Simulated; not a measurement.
# A YN/CaO heterostructure: alignment and tunnelling

Wanted: offsets, T(E) and decay with thickness for YN/CaO. The lead is YN rock salt(001) and the layer set into it CaO rock salt(001), on a common net of side 3.415 Å (-1.6 % and +0.0 % against typed lattice constants near PBE's). Layer spacings come from each crystal relaxed along the normal on that net, and the joins take the mean spacing. The first steps treat the bulk crystals alone. r2SCAN has lattice constants of its own, so the true strain differs.

Method: r2SCAN DFT, plane waves, PAW files, in the first sound run; inputs show where later runs differ.

## Step 1: Set-up

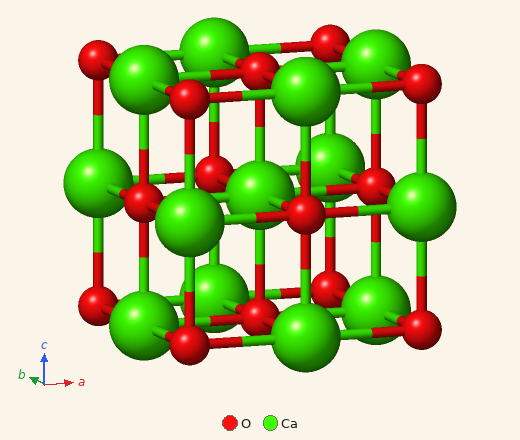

The cell as given, slightly off an axis (oxygen red, calcium green). This picture shows the conventional cell, with its axes. Some periodic images of atoms are drawn too.

Structure file:

```cif
data_structure
_symmetry_space_group_name_H-M 'Fm-3m'
_symmetry_Int_Tables_number 225
_cell_length_a 4.8298
_cell_length_b 4.8298
_cell_length_c 4.8298
_cell_angle_alpha 90.000
_cell_angle_beta 90.000
_cell_angle_gamma 90.000
_cell_volume 112.66
loop_
_atom_site_label
_atom_site_type_symbol
_atom_site_symmetry_multiplicity
_atom_site_Wyckoff_symbol
_atom_site_fract_x
_atom_site_fract_y
_atom_site_fract_z
_atom_site_occupancy
O1 O 4 a 0.00000 0.00000 0.00000 1
Ca1 Ca 4 b 0.00000 0.50000 0.00000 1
```

## Step 2: Relaxing along the normal, strain -0.0001, crystal CaO rock salt(001)

The crystal is held to the common net and relaxed along the normal.

input.yaml

```yaml
crystal:
  lattice:
    - [3.415, 0.0, 0.0]
    - [0.0, 3.415, 0.0]
    - [0.0, 0.0, 4.8303224791]
  atoms:
    - { symbol: O, position: [0.0, 0.0, 0.0] }
    - { symbol: Ca, position: [0.5, 0.5, 0.0] }
    - { symbol: O, position: [0.5, 0.5, 0.5] }
    - { symbol: Ca, position: [0.0, 0.0, 0.5] }
kpoints:
  mp_grid: { grid: [8, 8, 6] }
scf:
  occupations: { method: fixed }
  max_iter: 120
hamiltonian:
  xc: r2scan
output: {}
relax:
  f_tol: 0.01
  max_steps: 40
  cell: { fix: [a, b, angles] }
```

The run is started by

```
dft run input.yaml --threads 4 --pin off --max-ram 10240MiB --backend cpu --events-out ev --progress --plain --runs-dir out
```

Numbers of over 12 decimals in the logs are rounded to 6 here.

What it wrote:

```text
Engine: dft, aarch64-unknown-linux-gnu
Pseudopotentials: kind: paw
Pseudopotential: O, paw, valence charge 6, recommended cutoff 500 eV (meta_gga), O.paw
Pseudopotential: Ca, paw, valence charge 10, recommended cutoff 500 eV (meta_gga), Ca.paw
Functional definition: r2SCAN
  parameter k0 = 0.174
  parameter k1 = 0.065
  parameter a1 = 4.9479
  exchange = r2scan_x(k0 = k0, k1 = k1, a1 = a1)
  correlation = r2scan_c
Crystal: 4 atoms, lattice volume = 56.332 Å³
Basis set: ecut = 500 eV, 1449 PW (Γ), exchange–correlation on 100×100×144 points (64 copies of the dense FFT grid, shifted against one another)
Bands: 20, of which v1, the nominal top of the filled ones, is band 16 counted from 1 (15 counted from 0)
Symmetry: 32 space group operations
Space group: I4/mmm (ITA 139), of the structure as read, at distance tolerance 3.8e-5 Å
k-points: 60 of 384
Non-local potential: O, projectors of the file, l = 0: 2, l = 1: 2, l = 2: 1
Non-local potential: Ca, projectors of the file, l = 0: 3, l = 1: 2, l = 2: 2
PAW form: soft (Blöchl's): semilocal exchange-correlation on the pseudo side does not see the compensation charge
PAW frozen core: O, regenerated for the run's functional (the file was generated under x = pbe(κ = 0.804, μ = 0.219515), c = pbe(β = 0.066725))
PAW frozen core: Ca, regenerated for the run's functional (the file was generated under x = pbe(κ = 0.804, μ = 0.219515), c = pbe(β = 0.066725))
PAW one-centre angular grid: O, 302 points (default); XC on 160 Gauss nodes
PAW one-centre angular grid: Ca, 302 points (default); XC on 160 Gauss nodes
Initial density: superposition of atomic densities (neutral atoms: chi_scale 0, normalization atom), corrected by the library's trained network
Initial wavefunctions: pseudopotential atomic-orbital guess
Functional: x = r2scan, c = r2scan; τ floored in thin density (d = 2e-4 eV/Å³)
SCF iter   1: F=—  HF=-4788.036441 eV  |F-HF|=—  |Δ(HF+E_count)|=         —  Δρ=1.07e-2  dr2=7.99e-2  dr2_τ=1.17e-1  ethr=1.77e-3  ⟨swp⟩=4.0  Hψ=5152  notcnv=0  defer=89
preconditioner: auto → none  [insulator: Δε(μ)=4.467 eV  Ē_g=18.185 eV  n_scr=14 (ndim 8)  ℏωp=26.2 eV  f_vac=0.000  ε∞_Penn≈3.1]
SCF iter   2: F=—  HF=-4788.186526 eV  |F-HF|=—  |Δ(HF+E_count)|=   1.50e-1  Δρ=9.78e-3  dr2=3.14e-2  dr2_τ=7.44e-3  ethr=2.50e-4  ⟨swp⟩=2.8  Hψ=2643  notcnv=0  defer=111
SCF iter   3: F=—  HF=-4788.179447 eV  |F-HF|=—  |Δ(HF+E_count)|=   7.08e-3  Δρ=2.45e-3  dr2=1.83e-3  dr2_τ=1.71e-4  ethr=9.81e-5  ⟨swp⟩=2.2  Hψ=1779  notcnv=0  defer=115
SCF iter   4: F=—  HF=-4788.179197 eV  |F-HF|=—  |Δ(HF+E_count)|=   2.50e-4  Δρ=5.76e-4  dr2=5.98e-5  dr2_τ=1.99e-5  ethr=5.73e-6  ⟨swp⟩=2.8  Hψ=2034  notcnv=0  defer=117
SCF iter   5: F=—  HF=-4788.179205 eV  |F-HF|=—  |Δ(HF+E_count)|=   8.45e-6  Δρ=7.55e-5  dr2=8.12e-7  dr2_τ=2.43e-7  ethr=1.87e-7  ⟨swp⟩=2.0  Hψ=1566  notcnv=0  defer=95
SCF iter   6: F=-4788.179206 eV  HF=-4788.179206 eV  |F-HF|=5.47e-9  |Δ(HF+E_count)|=   9.43e-7  Δρ=6.75e-6  dr2=1.11e-8  dr2_τ=3.15e-9  ethr=3.13e-10  ⟨swp⟩=4.1  Hψ=4328  notcnv=0
SCF 1 converged in 6 iterations: F = -4788.179206 eV  dr2 = 1.11e-8
  greatest PAW one-centre occupation: 0.995 electrons in one spin orbital (limit 2), on the Ca atom at site 3 (counted from 0), in its partial waves of l = 0
relax step   1: F+E_penalty+E_count = -4788.17920623 eV  Δ(F+E_penalty+E_count) = +0.000e0 eV  max|allowed force component| = 8.406e-30 eV/Å  Δτ_max = 0.0000 Å  P = -2.431 GPa  Ω = 56.332 Å³  fix = [a, b, alpha, beta, gamma]  reactions: a -2.423, b -2.423 GPa  (6 SCF iters, dr2 threshold 1.00e-7 eV, accepted)
Crystal: 4 atoms, lattice volume = 55.798 Å³
Initial density: handed on by an earlier stage of this run
Initial wavefunctions: those handed on with the density
iter 1 solved again at ethr=1.37e-6 eV; its pass at ethr=3.10e-3 eV (dr2=4.39e-4 eV) is discarded
SCF iter   1: F=—  HF=-4788.180440 eV  |F-HF|=—  |Δ(HF+E_count)|=         —  Δρ=1.01e-3  dr2=4.44e-4  dr2_τ=3.95e-3  ethr=1.37e-6  ⟨swp⟩=1.6  Hψ=6081  notcnv=0  defer=96
preconditioner: auto → none  [insulator: Δε(μ)=4.177 eV  Ē_g=18.109 eV  n_scr=14 (ndim 8)  ℏωp=26.3 eV  f_vac=0.000  ε∞_Penn≈3.1]
SCF iter   2: F=—  HF=-4788.184139 eV  |F-HF|=—  |Δ(HF+E_count)|=   3.70e-3  Δρ=5.00e-4  dr2=9.46e-5  dr2_τ=6.01e-6  ethr=1.37e-6  ⟨swp⟩=2.0  Hψ=2287  notcnv=0  defer=116
SCF iter   3: F=—  HF=-4788.184145 eV  |F-HF|=—  |Δ(HF+E_count)|=   6.61e-6  Δρ=4.24e-4  dr2=8.91e-5  dr2_τ=1.15e-5  ethr=2.95e-7  ⟨swp⟩=2.9  Hψ=2255  notcnv=0  defer=117
SCF iter   4: F=—  HF=-4788.184125 eV  |F-HF|=—  |Δ(HF+E_count)|=   2.06e-5  Δρ=5.57e-5  dr2=7.30e-7  dr2_τ=1.70e-7  ethr=2.78e-7  ⟨swp⟩=2.0  Hψ=1635  notcnv=0  defer=112
SCF iter   5: F=-4788.184125 eV  HF=-4788.184125 eV  |F-HF|=6.10e-8  |Δ(HF+E_count)|=   2.11e-7  Δρ=1.89e-5  dr2=6.99e-8  dr2_τ=3.09e-8  ethr=1.25e-9  ⟨swp⟩=4.0  Hψ=4088  notcnv=0
SCF 2 converged in 5 iterations: F = -4788.184125 eV  dr2 = 6.99e-8
relax step   2: F+E_penalty+E_count = -4788.18412514 eV  Δ(F+E_penalty+E_count) = -4.919e-3 eV  max|allowed force component| = 3.451e-30 eV/Å  Δτ_max = 0.0000 Å  P = -1.376 GPa  Ω = 55.798 Å³  energy of the carried Pulay correction = +1.691e-4 eV  fix = [a, b, alpha, beta, gamma]  reactions: a -1.885, b -1.885 GPa  (5 SCF iters, dr2 threshold 4.00e-7 eV, accepted)
Crystal: 4 atoms, lattice volume = 55.706 Å³
Basis set: ecut = 500 eV, 1433 PW (Γ), exchange–correlation on 100×100×144 points (64 copies of the dense FFT grid, shifted against one another)
iter 1 solved again at ethr=3.41e-8 eV; its pass at ethr=3.10e-3 eV (dr2=1.09e-5 eV) is discarded
SCF iter   1: F=—  HF=-4788.184137 eV  |F-HF|=—  |Δ(HF+E_count)|=         —  Δρ=1.84e-4  dr2=1.46e-5  dr2_τ=1.17e-4  ethr=3.41e-8  ⟨swp⟩=3.2  Hψ=6072  notcnv=0  defer=57
automatic band count: iteration 1 solves 19 bands in place of 20: the levels show a gap, and the empty bands left out lie too high to hold charge; the band table lists the bands solved (type scf.n_extra_bands for more)
preconditioner: auto → none  [insulator: Δε(μ)=4.161 eV  Ē_g=17.795 eV  n_scr=14 (ndim 8)  ℏωp=26.3 eV  f_vac=0.000  ε∞_Penn≈3.2]
SCF iter   2: F=—  HF=-4788.184249 eV  |F-HF|=—  |Δ(HF+E_count)|=   1.13e-4  Δρ=9.01e-5  dr2=3.04e-6  dr2_τ=2.37e-7  ethr=3.41e-8  ⟨swp⟩=2.0  Hψ=2112  notcnv=0  defer=58
SCF iter   3: F=—  HF=-4788.184250 eV  |F-HF|=—  |Δ(HF+E_count)|=   4.48e-7  Δρ=7.63e-5  dr2=2.90e-6  dr2_τ=3.80e-7  ethr=9.49e-9  ⟨swp⟩=3.0  Hψ=2088  notcnv=0  defer=58
SCF iter   4: F=-4788.184249 eV  HF=-4788.184249 eV  |F-HF|=5.17e-9  |Δ(HF+E_count)|=   6.58e-7  Δρ=1.05e-5  dr2=2.49e-8  dr2_τ=6.49e-9  ethr=9.98e-10  ⟨swp⟩=2.8  Hψ=4239  notcnv=0
SCF 3 converged in 4 iterations: F = -4788.184249 eV  dr2 = 2.49e-8
relax step   3: F+E_penalty+E_count = -4788.18424919 eV  Δ(F+E_penalty+E_count) = -1.241e-4 eV  max|allowed force component| = 8.110e-30 eV/Å  Δτ_max = 0.0000 Å  P = -1.185 GPa  Ω = 55.706 Å³  energy of the carried Pulay correction = +1.982e-4 eV  fix = [a, b, alpha, beta, gamma]  reactions: a -1.791, b -1.791 GPa  (4 SCF iters, dr2 threshold 3.19e-7 eV, accepted)
Initial wavefunctions: pseudopotential atomic-orbital guess (no wavefunctions were taken with the density)
iter 1 solved again at ethr=6.47e-7 eV; its pass at ethr=3.10e-3 eV (dr2=2.07e-4 eV) is discarded
SCF iter   1: F=—  HF=-4788.184039 eV  |F-HF|=—  |Δ(HF+E_count)|=         —  Δρ=3.59e-5  dr2=7.79e-8  dr2_τ=2.41e-7  ethr=6.47e-7  ⟨swp⟩=2.2  Hψ=7927  notcnv=0  defer=114
eigensolver tolerance schedule: the retry pair's looser diagonalisation over-reported the residual by 2655.23 of it (diagonalisation noise at 1.24 of the residual, at the tolerance the schedule requests for it); recorded, not acted on — ethr = c·dr2/N_el stays at c = 1.0e-1
preconditioner: auto → none  [insulator: Δε(μ)=4.159 eV  Ē_g=18.105 eV  n_scr=14 (ndim 8)  ℏωp=26.3 eV  f_vac=0.000  ε∞_Penn≈3.1]
SCF iter   2: F=—  HF=-4788.184038 eV  |F-HF|=—  |Δ(HF+E_count)|=   5.39e-7  Δρ=1.81e-5  dr2=1.92e-8  dr2_τ=2.01e-8  ethr=2.44e-10  ⟨swp⟩=2.2  Hψ=2193  notcnv=0  defer=76
SCF iter   3: F=—  HF=-4788.184038 eV  |F-HF|=—  |Δ(HF+E_count)|=   4.01e-8  Δρ=4.61e-6  dr2=1.08e-8  dr2_τ=1.33e-9  ethr=5.99e-11  ⟨swp⟩=2.9  Hψ=2142  notcnv=0  defer=76
SCF iter   4: F=—  HF=-4788.184038 eV  |F-HF|=—  |Δ(HF+E_count)|=   2.62e-9  Δρ=7.91e-7  dr2=1.38e-10  dr2_τ=5.60e-11  ethr=3.37e-11  ⟨swp⟩=2.0  Hψ=1630  notcnv=0  defer=76
SCF iter   5: F=-4788.184038 eV  HF=-4788.184038 eV  |F-HF|=9.09e-13  |Δ(HF+E_count)|=  2.00e-11  Δρ=2.94e-7  dr2=1.56e-11  dr2_τ=1.17e-11  ethr=1.00e-12  ⟨swp⟩=4.1  Hψ=4226  notcnv=0
SCF 4 converged in 5 iterations: F = -4788.184038 eV  dr2 = 1.56e-11
relax step   4: F+E_penalty+E_count = -4788.18403848 eV  Δ(F+E_penalty+E_count) = +2.107e-4 eV  max|allowed force component| = 5.559e-30 eV/Å  Δτ_max = 0.0000 Å  P = -1.182 GPa  Ω = 55.706 Å³  fix = [a, b, alpha, beta, gamma]  reactions: a -1.789, b -1.789 GPa  stress off target by 3.11e-2 GPa on what of the cell is left free  SCF on the basis re-selected at this cell (its energy is not comparable with the rows above)  (5 SCF iters)
basis re-selected at this cell: Δ(F+E_penalty+E_count) = +2.107e-4 eV, ΔP = +0.003 GPa vs the last step (what re-selecting the basis moved, of the pressure what is left beyond the Pulay correction that the steps carried, after the strain that the cell walked since its last selection, with what the two solves' SCF thresholds leave and, on support functions, any second-order correction that the steps lacked; it is no m [...]
SCF converged after 5 iterations
Free energy (F): -4788.184038 eV
Harris-Foulkes:  -4788.184038 eV  (|F-HF|=9.09e-13)
Internal energy: -4788.184038 eV  (E = F + TS)
E sigma→0 (E₀):  -4788.184038 eV
Fermi energy:    7.331732 eV
--- Per-component energies (eV) ---
  E_band       = -230.069856
  E_kinetic    = 913.665438
  E_local      = -1785.811966  (includes V_loc(G=0)·N_el)
  E_nonlocal   = 220.786202
  E_hartree    = 592.647586
  E_xc         = -424.563426
  E_vxc        = -605.406401  (∫ρ·V_xc dr)
  E_paw        = -2047.185962  (= ΣΔE_a)
  E_vpaw       = -195.903193  (= ΣTr[D̂ρ^β])
  E_aug_tail   = 0.001944  (compensation charges beyond the density's cutoff)
  E_vtau       = 37.302868  (kinetic-family band-sum trace: ∫τ·v_τ [+ j·A + Jᵃ·Aᵃ] dr)
  E_ewald      = -2257.218643
  E_core_change = -0.505212  (= ΣΔE_core)
  E_smearing   = -0.000000  (= −TS)
  E_closure    = -0.000000  (closes the sum)
  Σ components = -4788.184038   (vs F -4788.184038, Δ=0.00e0)
--- Forces (eV/Å), atoms counted from 1 ---
  atom   1  O     -0.00000000    -0.00000000     0.00000000
  atom   2  Ca     0.00000000    -0.00000000     0.00000000
  atom   3  O      0.00000000    -0.00000000    -0.00000000
  atom   4  Ca     0.00000000     0.00000000    -0.00000000
  max |Σ_I F_I| component: 6.46e-30 eV/Å
--- Stress (GPa, compression-positive) ---
       -1.788597       0.000000       0.000000
        0.000000      -1.788597       0.000000
        0.000000       0.000000       0.031106
  P = ⅓ Tr σ = -1.1820 GPa (-11.820 kbar)
--- Relaxed structure (3 steps of the walk, 3 accepted, 1 SCFs on fresh bases) ---
  F+E_penalty+E_count = -4788.18403848 eV   max|allowed force component| = 5.559e-30 eV/Å   (the final SCF, on the basis selected at the relaxed cell)
  cell:  # Å, volume = 55.7063 Å³
    - [3.415, 0, 0.0]
    - [0, 3.415, 0.0]
    - [0.0, 0.0, 4.776644]
  atoms:
    - { symbol: O, position: [0, 0.0, 0.0] }
    - { symbol: Ca, position: [0.5, 0.5, 0.0] }
    - { symbol: O, position: [0.5, 0.5, 0.500000] }
    - { symbol: Ca, position: [0, 0.0, 0.500000] }
```

Wall time 6.8 s (4 threads of Arm Neoverse V2, shared host); peak memory 0.53 GiB; 25 s of CPU time.

Step by step:

```
step  energy less that of the first step (eV)  largest force component (eV/Å)  pressure (GPa)  volume (Å³)
   1                                   0.0000                          0.0000           -2.43        56.33
   2                                  -0.0049                          0.0000           -1.38        55.80
   3                                  -0.0050                          0.0000           -1.19        55.71
  4*                                  -0.0048                          0.0000           -1.18        55.71
```

Relaxation steps marked * repeat the geometry before them on a plane-wave basis chosen anew for their cell, so energy and pressure can jump there.

Forces are held to the 32 operations that the run works with; a distortion that breaks them can't arise in this run.

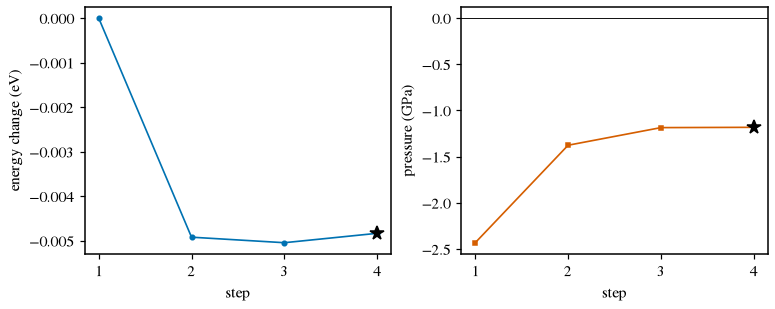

Energy and pressure along the relaxation. Stars mark steps on a basis chosen anew.

```
     cell as run  before  after  change
           a (Å)   3.415  3.415  +0.0 %
           b (Å)   3.415  3.415  +0.0 %
           c (Å)   4.830  4.777  -1.1 %
volume (Å³/atom)   14.08  13.93  -1.1 %
```

Final coordinates:

```cif
data_structure
_symmetry_space_group_name_H-M 'P 1'
_symmetry_Int_Tables_number 1
_cell_length_a 3.4150
_cell_length_b 3.4150
_cell_length_c 4.7766
_cell_angle_alpha 90.000
_cell_angle_beta 90.000
_cell_angle_gamma 90.000
_cell_volume 55.71
loop_
_atom_site_label
_atom_site_type_symbol
_atom_site_fract_x
_atom_site_fract_y
_atom_site_fract_z
_atom_site_occupancy
O1 O 0.00000 0.00000 0.00000 1
Ca2 Ca 0.50000 0.50000 0.00000 1
O3 O 0.50000 0.50000 0.50000 1
Ca4 Ca 0.00000 0.00000 0.50000 1
```

Numbers from this step:

```
free energy  : -4788.1840 eV
Fermi energy : 7.332 eV
pressure     : -1.182 GPa
```

## Step 3: Band edges, strain -0.0001, crystal CaO rock salt(001)

The band edges of this cell are searched, off the mesh as well.

input.yaml, as its differences from that of step 2:

```diff
@@ -4,3 +4,3 @@
     - [0.0, 3.415, 0.0]
-    - [0.0, 0.0, 4.8303224791]
+    - [0.0, 0.0, 4.7766435129]
   atoms:
@@ -12,2 +12,3 @@
   mp_grid: { grid: [8, 8, 6] }
+  band_path: { path: [VBM, CBM], npoints: 24 }
 scf:
@@ -17,6 +18,7 @@
   xc: r2scan
-output: {}
-relax:
-  f_tol: 0.01
-  max_steps: 40
-  cell: { fix: [a, b, angles] }
+output:
+  eigenvalues: true
+checkpoint:
+  write: CaO.run
+  compress: false
+  write_wavefunctions: false
```

What it wrote:

```text
[...]
Crystal: 4 atoms, lattice volume = 55.706 Å³
Basis set: ecut = 500 eV, 1433 PW (Γ), exchange–correlation on 100×100×144 points (64 copies of the dense FFT grid, shifted against one another)
Bands: 20, of which v1, the nominal top of the filled ones, is band 16 counted from 1 (15 counted from 0)
Symmetry: 32 space group operations
[...]
k-points: 60 of 384
[...]
SCF iter   1: F=—  HF=-4788.038143 eV  |F-HF|=—  |Δ(HF+E_count)|=         —  Δρ=1.07e-2  dr2=7.87e-2  dr2_τ=1.19e-1  ethr=1.77e-3  ⟨swp⟩=4.0  Hψ=5173  notcnv=0  defer=83
[...]
SCF iter   6: F=-4788.184038 eV  HF=-4788.184038 eV  |F-HF|=4.58e-9  |Δ(HF+E_count)|=   9.20e-7  Δρ=6.37e-6  dr2=9.90e-9  dr2_τ=2.68e-9  ethr=3.13e-10  ⟨swp⟩=5.4  Hψ=5073  notcnv=0
SCF 1 converged in 6 iterations: F = -4788.184038 eV  dr2 = 9.90e-9
[...]
NSCF: frozen V_eff on 40 k-points
[...]
SCF converged after 6 iterations
Free energy (F): -4788.184038 eV
[...]
Internal energy: -4788.184038 eV  (E = F + TS)
E sigma→0 (E₀):  -4788.184038 eV
Fermi energy:    7.331797 eV
[...]
--- Band table (eV; the first three rows and the last of 60) ---
  k-point 0: bands = [... 12 lower, 6.9179, 7.3058, 7.3058, 7.3318, 11.4905, 12.7157, 14.1341, 14.1341]
  k-point 1: bands = [... 12 lower, 6.9182, 6.9182, 7.2454, 7.2454, 11.6228, 13.0832, 13.9403, 14.4097]
  k-point 2: bands = [... 12 lower, 6.9343, 6.9343, 7.1139, 7.1139, 12.0076, 13.3094, 13.8010, 15.1313]
  k-point 59: bands = [... 12 lower, 6.2455, 6.2455, 6.2455, 6.2455, 14.2877, 14.2877, 14.2877, 14.2877]
```

Elapsed: 4.4 s, on 4 threads; peak memory 0.49 GiB; 16 s of CPU time.

Numbers from this step:

```
gap on the k-mesh   : 4.159 eV
gap on path         : 4.159 eV, by band count; negative where bands overlap
edge places on path : 0, 0 1/A along the path
```

Levels at VBM (eV): -1.28, -0.41, -0.41, -0.03, -0.03, 0.00, 4.16, 5.38, 6.80, 6.80.

The searched edges give 4.16 eV, as on the mesh.

[end of part 1 of 6]

[Logs are printed without paths, hosts, clocks, repeated set-up lines and the standing remarks that a program may print on its own settings, such as how far it seeks lower states.]

[Hosts, paths, dates, database ids (printed as entryN), source tags and the programs' standing remarks are cut or masked in the printed files.]
